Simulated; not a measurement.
# KAs6: what a guessed cell relaxes into, part 3 of 4

The task: take a trial cell of KAs6 to zero force and stress.

DFT PBE, scalar-relativistic, plane waves, PAW.

## Step 4: Relaxation on the finer mesh

The end of the coarse run is made exact in the group found at a tolerance of 0.06 Å and reduced to its primitive cell.

Contents of input.yaml:

```yaml
crystal:
  lattice:
    - [6.3932599811, 0.0, 0.0]
    - [0.0, 6.3932599811, 0.0]
    - [0.0, 0.0, 6.3932599811]
  atoms:
    - { symbol: K, position: [0.0, 0.0, 0.0] }
    - { symbol: As, position: [0.1922146682, 0.5, 0.5] }
    - { symbol: As, position: [0.5, 0.1922146682, 0.5] }
    - { symbol: As, position: [0.8077853318, 0.5, 0.5] }
    - { symbol: As, position: [0.5, 0.8077853318, 0.5] }
    - { symbol: As, position: [0.5, 0.5, 0.1922146682] }
    - { symbol: As, position: [0.5, 0.5, 0.8077853318] }
basis:
  ecutwfc: 420
kpoints:
  mp_grid: { grid: [6, 6, 6] }
hamiltonian:
  xc: pbe
scf:
  occupations: { method: gaussian, width: 0.1 }
output:
  forces: true
  stress: true
  eigenvalues: true
relax:
  adjacent_minimum: "off"
  f_tol: 0.01
  max_steps: 80
  cell: { stress_tol: 0.05 }
```

The run is started by

```sh
$ dft run input.yaml --threads 1 --pin off --max-ram 2048MiB --backend cpu --events-out ev --progress --plain --runs-dir out
```

Standard output:

```text
Warning: RAYON_NUM_THREADS=1 ignored (pool sized by the plan → 1); use --threads N
Engine: dft, aarch64-unknown-linux-gnu
Pseudopotentials: kind: paw
Pseudopotential: K, paw, valence charge 9, recommended cutoff 420 eV (normal), K.paw
Pseudopotential: As, paw, valence charge 15, recommended cutoff 420 eV (normal), As.paw
Functional definition: PBE
  parameter kappa = 0.804
  parameter beta = 0.06672455060314922
  exchange = pbe_x(kappa = kappa, mu = beta*pi^2/3)
  correlation = pbe_c(beta = beta)
Crystal: 7 atoms, lattice volume = 261.317 Å³
Basis set: ecut = 420 eV, 5137 PW (Γ), exchange–correlation on 90×90×90 points (8 copies of the dense FFT grid, shifted against one another)
Bands: 60, of which v1, the nominal top of the filled ones, is band 50 counted from 1 (49 counted from 0)
Symmetry: 48 space group operations
Space group: Pm-3m (ITA 221), of the structure as read, at distance tolerance 6.4e-5 Å
k-points: 20 of 216
Non-local potential: K, projectors of the file, l = 0: 3, l = 1: 2, l = 2: 2
Non-local potential: As, projectors of the file, l = 0: 2, l = 1: 2, l = 2: 3, l = 3: 1
PAW form: soft (Blöchl's): semilocal exchange-correlation on the pseudo side does not see the compensation charge
PAW one-centre angular grid: K, 110 points (default); XC on 64 Gauss nodes
PAW one-centre angular grid: As, 590 points (default); XC on 64 Gauss nodes
Initial density: superposition of atomic densities (neutral atoms: chi_scale 0, normalization atom), corrected by the library's trained network
Initial wavefunctions: pseudopotential atomic-orbital guess
Functional: x = pbe(κ = 0.804, μ = 0.2195149727645171), c = pbe(β = 0.06672455060314922)
SCF iter   1: F=—  HF=-30671.842821 eV  |F-HF|=—  |Δ(HF+E_count)|=         —  Δρ=2.50e-3  dr2=1.78e-2  ethr=1.77e-3  ⟨swp⟩=6.0  Hψ=4273  notcnv=0  defer=2
preconditioner: auto → LDOS  [metal: Δε(μ)=0.088 eV  Ē_g=9.832 eV  σ=0.100 eV  W_gap=0.41  n_scr=56 (ndim 8)  ℏωp=14.0 eV  f_vac=0.316  D(μ)=6.19/eV (n_scr^D=32)  β→1.0]
SCF iter   2: F=—  HF=-30671.853060 eV  |F-HF|=—  |Δ(HF+E_count)|=   1.02e-2  Δρ=1.29e-3  dr2=9.95e-3  ethr=1.80e-5  ⟨swp⟩=3.0  Hψ=2865  notcnv=0  defer=64
SCF iter   3: F=—  HF=-30671.850946 eV  |F-HF|=—  |Δ(HF+E_count)|=   2.11e-3  Δρ=3.92e-4  dr2=6.88e-4  ethr=1.01e-5  ⟨swp⟩=3.0  Hψ=2277  notcnv=0  defer=64
SCF iter   4: F=—  HF=-30671.851243 eV  |F-HF|=—  |Δ(HF+E_count)|=   2.97e-4  Δρ=8.48e-5  dr2=2.21e-5  ethr=6.95e-7  ⟨swp⟩=2.0  Hψ=1376  notcnv=0  defer=64
SCF iter   5: F=—  HF=-30671.851165 eV  |F-HF|=—  |Δ(HF+E_count)|=   7.78e-5  Δρ=1.90e-5  dr2=1.10e-6  ethr=2.23e-8  ⟨swp⟩=2.0  Hψ=1539  notcnv=0  defer=62
SCF iter   6: F=-30671.851167 eV  HF=-30671.851167 eV  |F-HF|=1.83e-8  |Δ(HF+E_count)|=   1.66e-6  Δρ=4.46e-6  dr2=8.02e-8  ethr=1.01e-10  ⟨swp⟩=10.7  Hψ=5485  notcnv=0
SCF 1 converged in 6 iterations: F = -30671.851167 eV  dr2 = 8.02e-8
relax step   1: F+E_penalty+E_count = -30671.85116714 eV  Δ(F+E_penalty+E_count) = +0.000e0 eV  max|allowed force component| = 4.976e-2 eV/Å  Δτ_max = 0.0000 Å  P = +0.486 GPa  Ω = 261.317 Å³  (6 SCF iters, dr2 threshold 1.00e-7 eV, accepted)
Crystal: 7 atoms, lattice volume = 264.699 Å³
Basis set: ecut = 420 eV, 5185 PW (Γ), exchange–correlation on 90×90×90 points (8 copies of the dense FFT grid, shifted against one another)
Initial density: handed on by an earlier stage of this run
Initial wavefunctions: those handed on with the density
iter 1 solved again at ethr=3.44e-7 eV; its pass at ethr=3.10e-3 eV (dr2=3.40e-4 eV) is discarded
SCF iter   1: F=—  HF=-30671.857513 eV  |F-HF|=—  |Δ(HF+E_count)|=         —  Δρ=1.90e-4  dr2=2.65e-4  ethr=3.44e-7  ⟨swp⟩=2.9  Hψ=5044  notcnv=0
preconditioner: auto → LDOS  [metal: Δε(μ)=0.077 eV  Ē_g=9.780 eV  σ=0.100 eV  W_gap=0.38  n_scr=56 (ndim 8)  ℏωp=13.9 eV  f_vac=0.329  D(μ)=6.28/eV (n_scr^D=32)  β→1.0]
SCF iter   2: F=—  HF=-30671.857353 eV  |F-HF|=—  |Δ(HF+E_count)|=   1.61e-4  Δρ=1.45e-4  dr2=9.29e-5  ethr=2.68e-7  ⟨swp⟩=3.0  Hψ=2341  notcnv=0
SCF iter   3: F=—  HF=-30671.857328 eV  |F-HF|=—  |Δ(HF+E_count)|=   2.44e-5  Δρ=3.69e-5  dr2=8.23e-6  ethr=9.39e-8  ⟨swp⟩=3.0  Hψ=2395  notcnv=0
SCF iter   4: F=-30671.857326 eV  HF=-30671.857326 eV  |F-HF|=7.84e-8  |Δ(HF+E_count)|=   1.95e-6  Δρ=1.14e-5  dr2=4.90e-7  ethr=5.97e-10  ⟨swp⟩=4.5  Hψ=5448  notcnv=0
the search or the solves at the SCF's close seem to have found levels that the self-consistency loop had missed (the run counts 1). By its estimate they hold under 1e-12 electrons; where the run keeps them, the occupations were computed again with them
SCF 2 converged in 4 iterations: F = -30671.857326 eV  dr2 = 4.90e-7
relax step   2: F+E_penalty+E_count = -30671.85732633 eV  Δ(F+E_penalty+E_count) = -6.159e-3 eV  max|allowed force component| = 7.538e-2 eV/Å  Δτ_max = 0.0008 Å  P = +0.097 GPa  Ω = 264.699 Å³  energy of the carried Pulay correction = -2.315e-4 eV  (4 SCF iters, dr2 threshold 5.91e-7 eV, accepted)
Crystal: 7 atoms, lattice volume = 266.310 Å³
iter 1 solved again at ethr=6.86e-7 eV; its pass at ethr=3.10e-3 eV (dr2=6.79e-4 eV) is discarded
SCF iter   1: F=—  HF=-30671.861604 eV  |F-HF|=—  |Δ(HF+E_count)|=         —  Δρ=7.02e-4  dr2=7.84e-4  ethr=6.86e-7  ⟨swp⟩=2.2  Hψ=4927  notcnv=0
preconditioner: auto → LDOS  [metal: Δε(μ)=0.032 eV  Ē_g=9.742 eV  σ=0.100 eV  W_gap=0.18  n_scr=56 (ndim 8)  ℏωp=13.8 eV  f_vac=0.331  D(μ)=5.93/eV (n_scr^D=32)  β→1.0]
SCF iter   2: F=—  HF=-30671.861529 eV  |F-HF|=—  |Δ(HF+E_count)|=   7.46e-5  Δρ=1.27e-4  dr2=4.51e-5  ethr=6.86e-7  ⟨swp⟩=2.0  Hψ=1565  notcnv=0
SCF iter   3: F=—  HF=-30671.861430 eV  |F-HF|=—  |Δ(HF+E_count)|=   9.96e-5  Δρ=5.97e-5  dr2=1.47e-5  ethr=4.56e-8  ⟨swp⟩=2.0  Hψ=1591  notcnv=0
SCF iter   4: F=—  HF=-30671.861429 eV  |F-HF|=—  |Δ(HF+E_count)|=   1.08e-6  Δρ=1.95e-5  dr2=1.16e-6  ethr=1.48e-8  ⟨swp⟩=2.0  Hψ=1511  notcnv=0
SCF iter   5: F=-30671.861429 eV  HF=-30671.861429 eV  |F-HF|=6.85e-9  |Δ(HF+E_count)|=   1.58e-7  Δρ=6.43e-6  dr2=1.08e-7  ethr=3.59e-10  ⟨swp⟩=6.0  Hψ=4396  notcnv=0
SCF 3 converged in 5 iterations: F = -30671.861429 eV  dr2 = 1.08e-7
relax step   3: F+E_penalty+E_count = -30671.86142860 eV  Δ(F+E_penalty+E_count) = -4.102e-3 eV  max|allowed force component| = 5.405e-2 eV/Å  Δτ_max = 0.0095 Å  P = +0.000 GPa  Ω = 266.310 Å³  energy of the carried Pulay correction = -3.408e-4 eV  (5 SCF iters, dr2 threshold 3.55e-7 eV, accepted)
Crystal: 7 atoms, lattice volume = 267.641 Å³
iter 1 solved again at ethr=1.71e-6 eV; its pass at ethr=3.10e-3 eV (dr2=1.69e-3 eV) is discarded
SCF iter   1: F=—  HF=-30671.863146 eV  |F-HF|=—  |Δ(HF+E_count)|=         —  Δρ=1.21e-3  dr2=1.92e-3  ethr=1.71e-6  ⟨swp⟩=2.3  Hψ=4702  notcnv=0
preconditioner: auto → LDOS  [metal: Δε(μ)=0.035 eV  Ē_g=9.757 eV  σ=0.100 eV  W_gap=0.19  n_scr=56 (ndim 8)  ℏωp=13.8 eV  f_vac=0.335  D(μ)=5.02/eV (n_scr^D=26)  β→1.0]
SCF iter   2: F=—  HF=-30671.863183 eV  |F-HF|=—  |Δ(HF+E_count)|=   3.68e-5  Δρ=2.01e-4  dr2=2.35e-4  ethr=1.71e-6  ⟨swp⟩=2.0  Hψ=1503  notcnv=0
SCF iter   3: F=—  HF=-30671.863191 eV  |F-HF|=—  |Δ(HF+E_count)|=   7.79e-6  Δρ=1.49e-4  dr2=1.34e-4  ethr=2.37e-7  ⟨swp⟩=3.0  Hψ=2468  notcnv=0
SCF iter   4: F=—  HF=-30671.863071 eV  |F-HF|=—  |Δ(HF+E_count)|=   1.20e-4  Δρ=4.02e-5  dr2=6.59e-6  ethr=1.35e-7  ⟨swp⟩=2.0  Hψ=1414  notcnv=0
SCF iter   5: F=—  HF=-30671.863071 eV  |F-HF|=—  |Δ(HF+E_count)|=   4.56e-8  Δρ=1.08e-5  dr2=3.88e-7  ethr=6.66e-9  ⟨swp⟩=2.0  Hψ=1507  notcnv=0
SCF iter   6: F=-30671.863071 eV  HF=-30671.863071 eV  |F-HF|=9.35e-10  |Δ(HF+E_count)|=   1.10e-7  Δρ=1.68e-6  dr2=7.58e-9  ethr=1.84e-10  ⟨swp⟩=6.0  Hψ=5037  notcnv=0
SCF 4 converged in 6 iterations: F = -30671.863071 eV  dr2 = 7.58e-9
relax step   4: F+E_penalty+E_count = -30671.86307064 eV  Δ(F+E_penalty+E_count) = -1.642e-3 eV  max|allowed force component| = 3.181e-2 eV/Å  Δτ_max = 0.0180 Å  P = +0.050 GPa  Ω = 267.641 Å³  energy of the carried Pulay correction = -4.305e-4 eV  (6 SCF iters, dr2 threshold 1.83e-7 eV, accepted)
Crystal: 7 atoms, lattice volume = 267.575 Å³
iter 1 solved again at ethr=1.17e-7 eV; its pass at ethr=3.10e-3 eV (dr2=1.16e-4 eV) is discarded
SCF iter   1: F=—  HF=-30671.863639 eV  |F-HF|=—  |Δ(HF+E_count)|=         —  Δρ=3.28e-4  dr2=1.29e-4  ethr=1.17e-7  ⟨swp⟩=2.3  Hψ=4229  notcnv=0
preconditioner: auto → LDOS  [metal: Δε(μ)=0.012 eV  Ē_g=9.741 eV  σ=0.100 eV  W_gap=0.07  n_scr=56 (ndim 8)  ℏωp=13.8 eV  f_vac=0.335  D(μ)=5.30/eV (n_scr^D=26)  β→1.0]
SCF iter   2: F=—  HF=-30671.863647 eV  |F-HF|=—  |Δ(HF+E_count)|=   7.82e-6  Δρ=5.88e-5  dr2=2.39e-5  ethr=1.17e-7  ⟨swp⟩=2.1  Hψ=1603  notcnv=0
SCF iter   3: F=—  HF=-30671.863551 eV  |F-HF|=—  |Δ(HF+E_count)|=   9.59e-5  Δρ=4.65e-5  dr2=1.26e-5  ethr=2.41e-8  ⟨swp⟩=2.0  Hψ=2194  notcnv=0
SCF iter   4: F=—  HF=-30671.863549 eV  |F-HF|=—  |Δ(HF+E_count)|=   2.59e-6  Δρ=1.31e-5  dr2=7.72e-7  ethr=1.27e-8  ⟨swp⟩=2.0  Hψ=1413  notcnv=0
SCF iter   5: F=-30671.863549 eV  HF=-30671.863549 eV  |F-HF|=8.64e-9  |Δ(HF+E_count)|=   4.80e-8  Δρ=2.91e-6  dr2=3.04e-8  ethr=6.39e-11  ⟨swp⟩=3.0  Hψ=4752  notcnv=0
the search or the solves at the SCF's close seem to have found levels that the self-consistency loop had missed (the run counts 1). By its estimate they hold under 1e-12 electrons; where the run keeps them, the occupations were computed again with them
SCF 5 converged in 5 iterations: F = -30671.863549 eV  dr2 = 3.04e-8
relax step   5: F+E_penalty+E_count = -30671.86354865 eV  Δ(F+E_penalty+E_count) = -4.780e-4 eV  max|allowed force component| = 1.561e-4 eV/Å  Δτ_max = 0.0051 Å  P = -0.004 GPa  Ω = 267.575 Å³  energy of the carried Pulay correction = -4.261e-4 eV  (5 SCF iters, dr2 threshold 6.32e-8 eV, accepted)
Initial wavefunctions: pseudopotential atomic-orbital guess (no wavefunctions were taken with the density)
iter 1 solved again at ethr=4.46e-8 eV; its pass at ethr=3.10e-3 eV (dr2=4.41e-5 eV) is discarded
SCF iter   1: F=—  HF=-30671.864043 eV  |F-HF|=—  |Δ(HF+E_count)|=         —  Δρ=1.85e-5  dr2=1.19e-7  ethr=4.46e-8  ⟨swp⟩=3.1  Hψ=7126  notcnv=0
preconditioner: auto → LDOS  [metal: Δε(μ)=0.012 eV  Ē_g=9.742 eV  σ=0.100 eV  W_gap=0.07  n_scr=56 (ndim 8)  ℏωp=13.8 eV  f_vac=0.335  D(μ)=5.30/eV (n_scr^D=26)  β→1.0]
SCF iter   2: F=—  HF=-30671.864006 eV  |F-HF|=—  |Δ(HF+E_count)|=   3.75e-5  Δρ=5.19e-6  dr2=8.04e-8  ethr=1.20e-10  ⟨swp⟩=2.0  Hψ=2199  notcnv=0
SCF iter   3: F=—  HF=-30671.864005 eV  |F-HF|=—  |Δ(HF+E_count)|=   5.21e-7  Δρ=1.61e-6  dr2=3.33e-9  ethr=8.13e-11  ⟨swp⟩=2.0  Hψ=2192  notcnv=0
SCF iter   4: F=—  HF=-30671.864006 eV  |F-HF|=—  |Δ(HF+E_count)|=   2.87e-7  Δρ=3.12e-7  dr2=2.07e-10  ethr=3.37e-12  ⟨swp⟩=2.0  Hψ=2194  notcnv=0
SCF iter   5: F=-30671.864006 eV  HF=-30671.864006 eV  |F-HF|=2.91e-11  |Δ(HF+E_count)|=   5.15e-9  Δρ=1.14e-7  dr2=5.30e-11  ethr=1.00e-12  ⟨swp⟩=5.2  Hψ=4655  notcnv=0
SCF 6 converged in 5 iterations: F = -30671.864006 eV  dr2 = 5.30e-11
relax step   6: F+E_penalty+E_count = -30671.86400574 eV  Δ(F+E_penalty+E_count) = -4.571e-4 eV  max|allowed force component| = 1.122e-4 eV/Å  Δτ_max = 0.0000 Å  P = -0.004 GPa  Ω = 267.575 Å³  stress off target by 3.72e-3 GPa  SCF on the basis re-selected at this cell (its energy is not comparable with the rows above)  (5 SCF iters)
basis re-selected at this cell: Δ(F+E_penalty+E_count) = -4.571e-4 eV, ΔP = +0.001 GPa vs the last step (what re-selecting the basis moved, of the pressure what is left beyond the Pulay correction that the steps carried, after the strain that the cell walked since its last selection, with what the two solves' SCF thresholds leave and, on support functions, any second-order correction that the steps lacked; it is no measure of the basis error at this ecutwfc). This SCF's stress stands 3.72e-3 GPa from its target on what of the cell is left free (relax.cell.stress_tol is 5.00e-2 GPa) and its largest allowed force component is 1.12e-4 eV/Å (relax.f_tol is 1.00e-2 eV/Å): within both
SCF converged after 5 iterations
Free energy (F): -30671.864006 eV
Harris-Foulkes:  -30671.864006 eV  (|F-HF|=2.91e-11)
Internal energy: -30671.837531 eV  (E = F + TS)
E sigma→0 (E₀):  -30671.850768 eV
Entropy (-TS):   -0.026475 eV (-3.782 meV/atom)
Fermi energy:    4.398206 eV
--- Per-component energies (eV) ---
  E_band       = -2048.939714
  E_kinetic    = 862.633517
  E_local      = -17635.853452  (includes V_loc(G=0)·N_el)
  E_nonlocal   = -4013.888927
  E_hartree    = 8999.474456
  E_xc         = -606.713760
  E_vxc        = -634.549402  (∫ρ·V_xc dr)
  E_paw        = -11786.345796  (= ΣΔE_a)
  E_vpaw       = 1373.769600  (= ΣTr[D̂ρ^β])
  E_aug_tail   = 0.000037  (compensation charges beyond the density's cutoff)
  E_ewald      = -6491.143605
  E_smearing   = -0.026475  (= −TS)
  E_closure    = 0.000000  (closes the sum)
  Σ components = -30671.864006   (vs F -30671.864006, Δ=0.00e0)
--- Forces (eV/Å), atoms counted from 1 ---
  atom   1  K      0.00000000    -0.00000000    -0.00000000
  atom   2  As    -0.00011222    -0.00000000    -0.00000000
  atom   3  As    -0.00000000    -0.00011222    -0.00000000
  atom   4  As     0.00011222     0.00000000     0.00000000
  atom   5  As     0.00000000     0.00011222     0.00000000
  atom   6  As     0.00000000     0.00000000    -0.00011222
  atom   7  As    -0.00000000    -0.00000000     0.00011222
  max |Σ_I F_I| component: 4.41e-18 eV/Å
--- Stress (GPa, compression-positive) ---
       -0.003723      -0.000000       0.000000
       -0.000000      -0.003723       0.000000
        0.000000       0.000000      -0.003723
  P = ⅓ Tr σ = -0.0037 GPa (-0.037 kbar)
--- Band table (eV; the first three rows and the last of 20) ---
  k-point 0: bands = ["-31.5727", "-31.5373", "-31.5373", "-31.5047", "-31.5047", "-31.5047", "-31.4947", "-31.4947", "-31.4947", "-31.4928", "-31.4928", "-31.4928", "-31.4551", "-31.4551", "-31.4551", "-31.4368", "-31.4368", "-31.4363", "-31.4363", "-31.4363", "-31.4363", "-31.4258", "-31.4258", "-31.4258", "-31.4181", "-31.4181", "-31.4181", "-31.4174", "-31.4174", "-31.4055", "-27.6567", "-11.1036", "-11.1036", "-11.1036", "-9.4795", "-6.2101", "-6.2101", "-5.5359", "-5.5359", "-5.5359", "-1.9505", "1.7186", "1.7186", "1.7186", "2.7982", "2.7982", "2.7982", "3.2508", "3.2508", "3.2508", "4.9396", "4.9396", "5.6749", "7.0429", "7.0429", "7.0429", "7.9232", "7.9232", "8.6689", "8.6689"]
  k-point 1: bands = ["-31.5711", "-31.5402", "-31.5373", "-31.5070", "-31.5070", "-31.5030", "-31.4987", "-31.4987", "-31.4947", "-31.4929", "-31.4850", "-31.4850", "-31.4555", "-31.4550", "-31.4550", "-31.4385", "-31.4385", "-31.4368", "-31.4366", "-31.4364", "-31.4363", "-31.4259", "-31.4259", "-31.4252", "-31.4188", "-31.4177", "-31.4176", "-31.4176", "-31.4174", "-31.4052", "-27.6567", "-11.1038", "-11.1035", "-11.1035", "-9.4343", "-6.6378", "-6.2094", "-5.5314", "-5.5314", "-5.1267", "-1.7374", "1.4483", "1.4483", "1.7222", "2.3303", "2.9198", "2.9198", "3.2064", "3.5817", "3.5817", "4.4839", "4.9416", "5.9625", "7.0178", "7.0178", "7.4113", "8.1430", "8.1764", "8.4157", "8.4157"]
  k-point 2: bands = ["-31.5669", "-31.5467", "-31.5373", "-31.5109", "-31.5109", "-31.5001", "-31.4998", "-31.4998", "-31.4947", "-31.4930", "-31.4762", "-31.4762", "-31.4562", "-31.4543", "-31.4543", "-31.4437", "-31.4437", "-31.4371", "-31.4368", "-31.4363", "-31.4354", "-31.4259", "-31.4259", "-31.4238", "-31.4202", "-31.4186", "-31.4174", "-31.4168", "-31.4168", "-31.4047", "-27.6567", "-11.1044", "-11.1035", "-11.1035", "-9.3310", "-7.1354", "-6.2080", "-5.5223", "-5.5223", "-4.6980", "-1.0779", "1.1077", "1.1077", "1.2260", "1.7293", "2.9644", "2.9644", "3.1228", "3.9370", "4.3557", "4.3557", "4.9455", "6.6365", "6.8675", "6.8675", "7.6554", "7.9002", "7.9002", "8.6668", "8.6707"]
  k-point 19: bands = ["-31.5499", "-31.5499", "-31.5499", "-31.5234", "-31.5234", "-31.5234", "-31.4830", "-31.4708", "-31.4708", "-31.4708", "-31.4674", "-31.4674", "-31.4674", "-31.4657", "-31.4657", "-31.4657", "-31.4474", "-31.4474", "-31.4393", "-31.4338", "-31.4338", "-31.4231", "-31.4231", "-31.4231", "-31.4204", "-31.4204", "-31.4174", "-31.4174", "-31.4174", "-31.4025", "-27.6566", "-11.1041", "-11.1041", "-11.1041", "-8.6662", "-7.3204", "-7.3204", "-7.3204", "-2.9915", "-2.9915", "0.2545", "0.2545", "0.2545", "0.4229", "0.4229", "0.4229", "3.3446", "5.1660", "5.1660", "5.1660", "5.3925", "5.3925", "5.3925", "6.1930", "6.1930", "6.1930", "6.2820", "8.4500", "8.4500", "8.4500"]
--- Relaxed structure (5 steps of the walk, 5 accepted, 1 SCFs on fresh bases) ---
  F+E_penalty+E_count = -30671.86400574 eV   max|allowed force component| = 1.122e-4 eV/Å   (the final SCF, on the basis selected at the relaxed cell)
  cell:  # Å, volume = 267.5750 Å³
    - [6.443896158074785, 3.591056875472033e-34, -1.2638915260041237e-34]
    - [7.763905088311045e-34, 6.443896158074785, -3.209883240645393e-35]
    - [-1.2638915260041237e-34, 0.0, 6.443896158074785]
  atoms:
    - { symbol: K, position: [-8.721523766516593e-20, 4.360761883258295e-20, 1.757255512128555e-35] }
    - { symbol: As, position: [0.19584462942947609, 0.5000000000000001, 0.5000000000000001] }
    - { symbol: As, position: [0.5000000000000001, 0.19584462942947609, 0.5000000000000001] }
    - { symbol: As, position: [0.8041553705705241, 0.5000000000000001, 0.5000000000000001] }
    - { symbol: As, position: [0.5000000000000001, 0.8041553705705241, 0.5000000000000001] }
    - { symbol: As, position: [0.5000000000000001, 0.5000000000000001, 0.19584462942947609] }
    - { symbol: As, position: [0.5000000000000001, 0.5000000000000001, 0.8041553705705241] }
```

It took 91 s on 1 thread of Arm Neoverse V2, shared host; peak memory 0.58 GiB.

Relaxation path:

| step | E - E(step 1) (eV/cell) | largest force component (eV/Å) | pressure (GPa) | volume (Å³) |
| --- | --- | --- | --- | --- |
| 1 | 0.0000 | 0.0498 | 0.49 | 261.32 |
| 2 | -0.0062 | 0.0754 | 0.10 | 264.70 |
| 3 | -0.0103 | 0.0540 | 0.00 | 266.31 |
| 4 | -0.0119 | 0.0318 | 0.05 | 267.64 |
| 5 | -0.0124 | 0.0002 | 0.00 | 267.58 |
| 6 | -0.0128 | 0.0001 | 0.00 | 267.58 |

Step 1 is the start. Step 6 repeats the geometry before it on a plane-wave basis chosen anew for that cell, so its energy need not be comparable with the rows above.

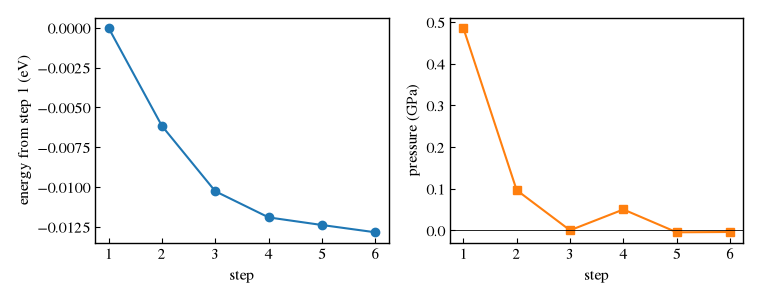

Energy and pressure along the relaxation.

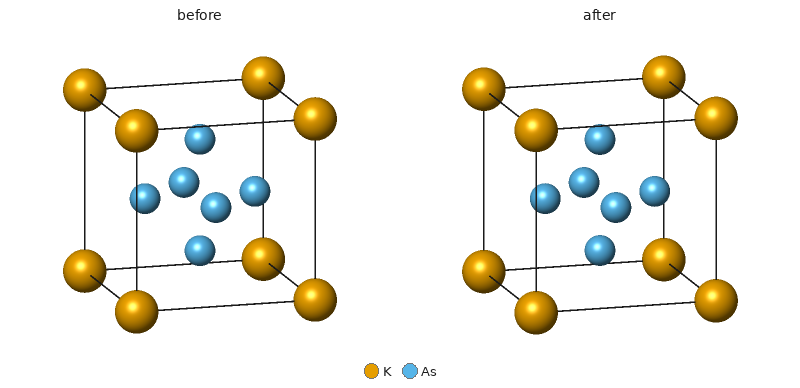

Before and after, at one scale. The change is too small to see at this scale.

|  | before | after | change |
| --- | --- | --- | --- |
| a (Å) | 6.393 | 6.444 | +0.8 % |
| b (Å) | 6.393 | 6.444 | +0.8 % |
| c (Å) | 6.393 | 6.444 | +0.8 % |
| volume (Å³/atom) | 37.33 | 38.23 | +2.4 % |
| shortest distance (Å) | 2.458 | 2.524 | +2.7 % |
| space group (0.01 Å) | Pm-3m | Pm-3m | same |

The run keeps the 48 symmetry operations of the start, so it could not have lowered the symmetry.

[end of part 3 of 4]
